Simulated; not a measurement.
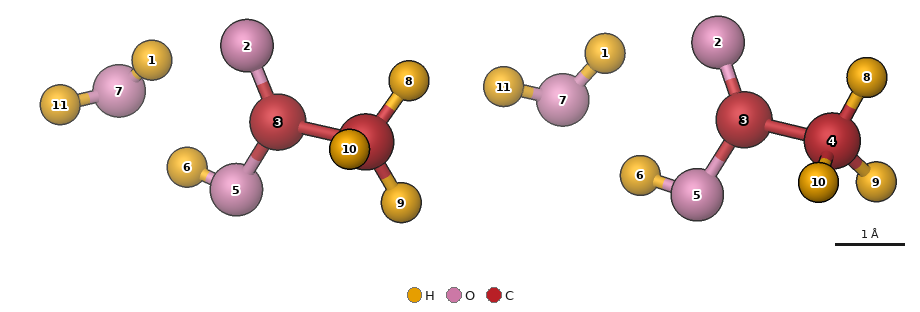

Two geometries of C₂H₆O₃ (started from a transition state, displaced along its imaginary mode), drawn at one scale. One is the start of a relaxation, the other its converged end. The picture is a ball-and-stick view, seen at a tilt.

Level of theory: RKS PBE0-D4/def2-TZVP. Set-up: force threshold 0.005 eV/Å; at most 200 steps.

Which of the two is the end point?

The right one is the relaxed one. After 24 accepted moves (28 points after the start) the energy has fallen by 1.775 eV. The largest force component goes from 13 to 0.0026 eV/Å. The line search rejected the trial steps at points 3, 9, 19, 26 of the run, counted from 0. The atom that moves furthest after the best rigid fit is H10 (0.52 Å). Largest moves by element: H 0.52 Å, O 0.43 Å, C 0.12 Å. Among the contacts that change: H1–O7 0.827 → 0.976 Å, O5–H6 0.856 → 0.991 Å, O2–C3 1.202 → 1.214 Å, C3–O5 1.336 → 1.325 Å. Bond angles that change, for instance: C4–C3–O5 119.2° → 112.7°, O2–C3–C4 117.9° → 123.9°, H1–O7–H11 111.7° → 106.6°. Among other motions, groups turn about C3–C4 by about 45°. The run took 25 s on 4 threads of AMD EPYC 9R45 96-Core (shared host).
